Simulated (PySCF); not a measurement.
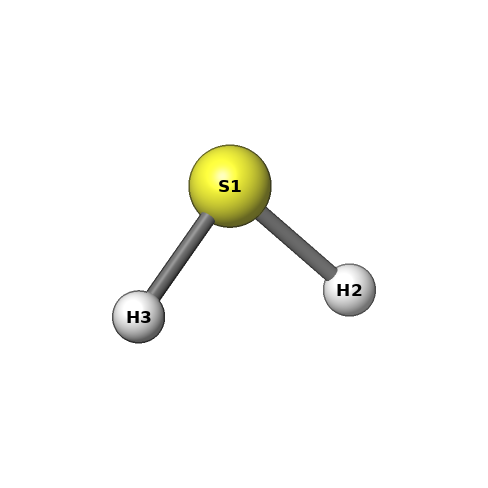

Numbered structure. The computed structure is the end point of a PBE0-D4/def2-TZVP optimisation. No frequency run is at hand to confirm it as a minimum.

List the bonds and their lengths.

| bond | length (Å) |
| --- | --- |
| S1–H2 | 1.341 |
| S1–H3 | 1.341 |

The PBE0-D4/def2-TZVP relaxation behind this (3 atoms in its input) took 2.5 s (wall time) on 4 threads of Arm Neoverse V1. The host was shared with other jobs, which can slow a run.
